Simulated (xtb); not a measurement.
# Run report: C$_{2}$H$_{6}$GeS$_{2}$, energy and gradient calculation

The run: energy and gradient calculation of C$_{2}$H$_{6}$GeS$_{2}$, multiplicity 3, SMILES C1C[S][GeH2][S]1. Method and program: GFN2-xTB (xtb 6.7.1).

The geometry is that of the parent species in another charge or spin state. The geometry comes from this level: GFN2-xTB.

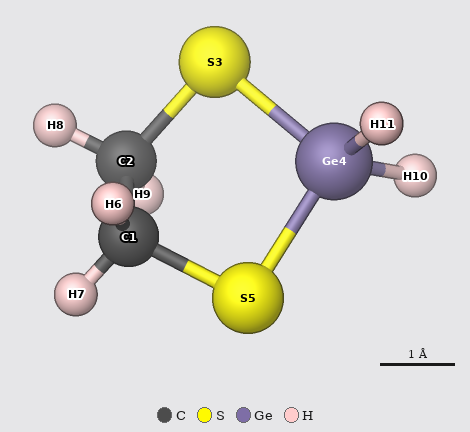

*The input geometry (ball-and-stick view, seen at a tilt; atoms are numbered from 1 in the order of the input). Sticks mark near contacts.*

The input (mol.xyz):
```
11

C     -1.04249     0.54931     0.55223
C      0.36280     0.58755     1.10350
S      1.30902    -0.92423     0.66419
Ge     0.58775    -0.98219    -1.43416
S     -1.05418     0.50332    -1.28338
H     -1.58754    -0.31896     0.92178
H     -1.58185     1.45621     0.82293
H      0.34354     0.61071     2.19254
H      0.90847     1.45516     0.73339
H      1.61507    -0.55059    -2.46715
H      0.13941    -2.38630    -1.80588
```

File .CHRG:
```
0
```

File .UHF:
```
2
```

Launched with:
```bash
xtb mol.xyz --json --grad --gfn 2 > xtb.out 2> xtb.err
```

Output:
```
* xtb version 6.7.1
   ID    Z sym.   atoms
    1    6 C      1, 2
    2   16 S      3, 5
    3   32 Ge     4
    4    1 H      6-11

           -------------------------------------------------
          |                Calculation Setup                |
           -------------------------------------------------

          program call               : xtb mol.xyz --json --grad --gfn 2
          coordinate file            : mol.xyz
          omp threads                :                     1

           -------------------------------------------------
          |                 G F N 2 - x T B                 |
           -------------------------------------------------

      * Hamiltonian:
        H0-scaling (s, p, d)           1.850000    2.230000    2.230000
        zeta-weighting                 0.500000
      * Dispersion:
        s8                             2.700000
        a1                             0.520000
        a2                             5.000000
        s9                             5.000000
      * Repulsion:
        kExp                           1.500000    1.000000
        rExp                           1.000000
      * Coulomb:
        alpha                          2.000000
        third order                    shell-resolved
        anisotropic                    true
        a3                             3.000000
        a5                             4.000000
        cn-shift                       1.200000
        cn-exp                         4.000000
        max-rad                        5.000000

          ...................................................
          :                      SETUP                      :
          :.................................................:
          :  # basis functions                  44          :
          :  # atomic orbitals                  41          :
          :  # shells                           19          :
          :  # electrons                        30          :
          :  max. iterations                   250          :
          :  Hamiltonian                  GFN2-xTB          :
          :  restarted?                      false          :
          :  GBSA solvation                  false          :
          :  PC potential                    false          :
          :  electronic temp.          300.0000000     K    :
          :  accuracy                    1.0000000          :
          :  -> integral cutoff          0.2500000E+02      :
          :  -> integral neglect         0.1000000E-07      :
          :  -> SCF convergence          0.1000000E-05 Eh   :
          :  -> wf. convergence          0.1000000E-03 e    :
          :  Broyden damping             0.4000000          :
          :  net charge                          0          :
          :  unpaired electrons                  2          :
          ...................................................

 iter      E             dE          RMSdq      gap      omega  full diag
   1    -15.5920967 -0.155921E+02  0.523E+00    0.44       0.0  T
   2    -15.4402130  0.151884E+00  0.856E+00    0.72       1.0  T
   3    -15.6580924 -0.217879E+00  0.636E+00    0.83       1.0  T
   4    -15.6622134 -0.412103E-02  0.420E+00    0.94       1.0  T
   5    -15.7055789 -0.433655E-01  0.330E+00    0.98       1.0  T
   6    -15.7396323 -0.340534E-01  0.308E+00    0.98       1.0  T
   7    -15.7391329  0.499408E-03  0.285E+00    0.99       1.0  T
   8    -15.7427824 -0.364947E-02  0.261E+00    0.99       1.0  T
   9    -15.7521226 -0.934024E-02  0.194E+00    0.99       1.0  T
  10    -15.7561079 -0.398532E-02  0.170E+00    0.99       1.0  T
  11    -15.7641537 -0.804579E-02  0.432E-01    0.99       1.0  T
  12    -15.7647207 -0.566976E-03  0.798E-02    0.99       1.0  T
  13    -15.7646605  0.601886E-04  0.163E-01    0.99       1.0  T
  14    -15.7647368 -0.763372E-04  0.226E-02    0.99       1.3  T
  15    -15.7647374 -0.504625E-06  0.187E-02    0.99       1.6  T
  16    -15.7647383 -0.937027E-06  0.560E-03    0.99       5.4  T
  17    -15.7647384 -0.100483E-06  0.109E-03    0.99      27.8  T
  18    -15.7647384 -0.123855E-08  0.823E-04    0.99      36.6  T
  19    -15.7647384 -0.201977E-08  0.168E-04    0.99     179.6  T

   *** convergence criteria satisfied after 19 iterations ***

         #    Occupation            Energy/Eh            Energy/eV
      -------------------------------------------------------------
         1        2.0000           -0.7283926             -19.8206
       ...           ...                  ...                  ...
        10        2.0000           -0.4703465             -12.7988
        11        2.0000           -0.4601471             -12.5212
        12        2.0000           -0.4447410             -12.1020
        13        2.0000           -0.4339267             -11.8077
        14        1.6220           -0.4037549             -10.9867
        15        1.3780           -0.4028087             -10.9610
        16        1.0000           -0.2329415              -6.3387 (HOMO)
        17                         -0.1966628              -5.3515 (LUMO)
        18                         -0.1773578              -4.8262
        19                         -0.1755571              -4.7772
        20                         -0.1238833              -3.3710
        21                         -0.1081308              -2.9424
       ...                                ...                  ...
        41                          1.1361767              30.9169
      -------------------------------------------------------------
                  HL-Gap            0.0362787 Eh            0.9872 eV
             Fermi-level           -0.3090420 Eh           -8.4095 eV

 transition dipole moment (au) for excitation:          15          16
     X       Y       Z
  -0.0274   0.0446   0.0684  total (au/Debye):    0.086   0.219
 dE (eV)             :    4.622
 oscillator strength :  0.11873E-02

 SCC (total)                   0 d,  0 h,  0 min,  0.010 sec
 SCC setup                      ...        0 min,  0.000 sec (  0.765%)
 Dispersion                     ...        0 min,  0.000 sec (  0.449%)
 classical contributions        ...        0 min,  0.000 sec (  0.174%)
 integral evaluation            ...        0 min,  0.001 sec ( 15.329%)
 iterations                     ...        0 min,  0.005 sec ( 48.503%)
 molecular gradient             ...        0 min,  0.002 sec ( 20.523%)
 printout                       ...        0 min,  0.001 sec ( 14.164%)

         :::::::::::::::::::::::::::::::::::::::::::::::::::::
         ::                     SUMMARY                     ::
         :::::::::::::::::::::::::::::::::::::::::::::::::::::
         :: total energy             -15.649767052287 Eh    ::
         :: gradient norm              0.082989389037 Eh/a0 ::
         :: HOMO-LUMO gap              0.987194437018 eV    ::
         ::.................................................::
         :: SCC energy               -15.764728354819 Eh    ::
         :: -> isotropic ES           -0.001203050069 Eh    ::
         :: -> anisotropic ES          0.001322089921 Eh    ::
         :: -> anisotropic XC          0.004572133396 Eh    ::
         :: -> dispersion             -0.009610743472 Eh    ::
         :: repulsion energy           0.114961302532 Eh    ::
         :: add. restraining           0.000000000000 Eh    ::
         :: total charge               0.000000000000 e     ::
         :::::::::::::::::::::::::::::::::::::::::::::::::::::

           -------------------------------------------------
          |                Property Printout                |
           -------------------------------------------------

    * Orbital Energies and Occupations

         #    Occupation            Energy/Eh            Energy/eV
      -------------------------------------------------------------
         1        2.0000           -0.7283926             -19.8206
       ...           ...                  ...                  ...
         4        2.0000           -0.6412725             -17.4499
         5        2.0000           -0.5929891             -16.1361
         6        2.0000           -0.5378179             -14.6348
         7        2.0000           -0.5279040             -14.3650
         8        2.0000           -0.5040625             -13.7162
         9        2.0000           -0.4736182             -12.8878
        10        2.0000           -0.4703465             -12.7988
        11        2.0000           -0.4601471             -12.5212
        12        2.0000           -0.4447410             -12.1020
        13        2.0000           -0.4339267             -11.8077
        14        1.6220           -0.4037549             -10.9867
        15        1.3780           -0.4028087             -10.9610
        16        1.0000           -0.2329415              -6.3387 (HOMO)
        17                         -0.1966628              -5.3515 (LUMO)
        18                         -0.1773578              -4.8262
        19                         -0.1755571              -4.7772
        20                         -0.1238833              -3.3710
        21                         -0.1081308              -2.9424
        22                         -0.0306125              -0.8330
        23                         -0.0265690              -0.7230
        24                         -0.0187936              -0.5114
        25                         -0.0158642              -0.4317
        26                          0.0015580               0.0424
        27                          0.0419906               1.1426
       ...                                ...                  ...
        41                          1.1361767              30.9169
      -------------------------------------------------------------
                  HL-Gap            0.0362787 Eh            0.9872 eV
             Fermi-level           -0.3090420 Eh           -8.4095 eV

     #   Z          covCN         q      C6AA      α(0)
     1   6 C        3.831    -0.022    20.943     6.511
     2   6 C        3.831    -0.022    20.948     6.512
     3  16 S        1.890    -0.183   148.802    20.531
     4  32 Ge       3.660     0.207   167.756    23.264
     5  16 S        1.890    -0.183   148.796    20.531
     6   1 H        0.925     0.051     2.313     2.379
     7   1 H        0.925     0.051     2.304     2.374
     8   1 H        0.925     0.051     2.305     2.374
     9   1 H        0.925     0.051     2.313     2.378
    10   1 H        0.933    -0.000     3.059     2.735
    11   1 H        0.933    -0.001     3.065     2.737

 Mol. C6AA /au·bohr⁶  :       3127.204843
 Mol. C8AA /au·bohr⁸  :     141808.140931
 Mol. α(0) /au        :         92.327080

Wiberg/Mayer (AO) data.
largest (>0.10) Wiberg bond orders for each atom

 ---------------------------------------------------------------------------
     #   Z sym  total        # sym  WBO       # sym  WBO       # sym  WBO
 ---------------------------------------------------------------------------
     1   6 C    3.966 --     2 C    1.043     7 H    0.968     6 H    0.956
                             5 S    0.888
     2   6 C    3.966 --     1 C    1.043     8 H    0.968     9 H    0.956
                             3 S    0.887
     3  16 S    2.180 --     2 C    0.887     4 Ge   0.874     5 S    0.215
     4  32 Ge   3.431 --     3 S    0.874     5 S    0.873    11 H    0.800
                            10 H    0.800
     5  16 S    2.180 --     1 C    0.888     4 Ge   0.873     3 S    0.215
     6   1 H    0.982 --     1 C    0.956
     7   1 H    0.995 --     1 C    0.968
     8   1 H    0.995 --     2 C    0.968
     9   1 H    0.982 --     2 C    0.956
    10   1 H    0.979 --     4 Ge   0.800
    11   1 H    0.979 --     4 Ge   0.800
 ---------------------------------------------------------------------------

Topologies differ in total number of bonds
Writing topology from bond orders to xtbtopo.mol

molecular dipole:
                 x           y           z       tot (Debye)
 q only:       -0.016       0.025       0.035
   full:       -0.117       0.193       0.280       0.914
molecular quadrupole (traceless):
                xx          xy          yy          xz          yz          zz
 q only:       -1.636       1.028       0.446      -3.453       3.575       1.189
  q+dip:       -2.171       5.478       2.211      -7.307       5.161      -0.040
   full:       -2.063       4.201       1.482      -6.627       5.545       0.581

           -------------------------------------------------
          | TOTAL ENERGY              -15.649767052287 Eh   |
          | GRADIENT NORM               0.082989389037 Eh/α |
          | HOMO-LUMO GAP               0.987194437018 eV   |
           -------------------------------------------------

------------------------------------------------------------------------
------------------------------------------------------------------------
 total:
 *  cpu-time:     0 d,  0 h,  0 min,  0.017 sec
 * ratio c/w:     1.000 speedup
 SCF:
 *  cpu-time:     0 d,  0 h,  0 min,  0.010 sec
 * ratio c/w:     1.000 speedup
```

Standard error:
```
normal termination of xtb
```

Summary:

```csv
quantity,value
outcome,converged
electrons treated,30
total energy,−15.649767 hartree
dispersion energy,−0.009611 hartree
basis functions,44
largest force,2.701 eV/Å
dipole moment,0.91 D
hardware,"1 thread of Intel Xeon (Granite Rapids), 128 GiB of memory available, shared host"
peak memory,0.068 GiB
```
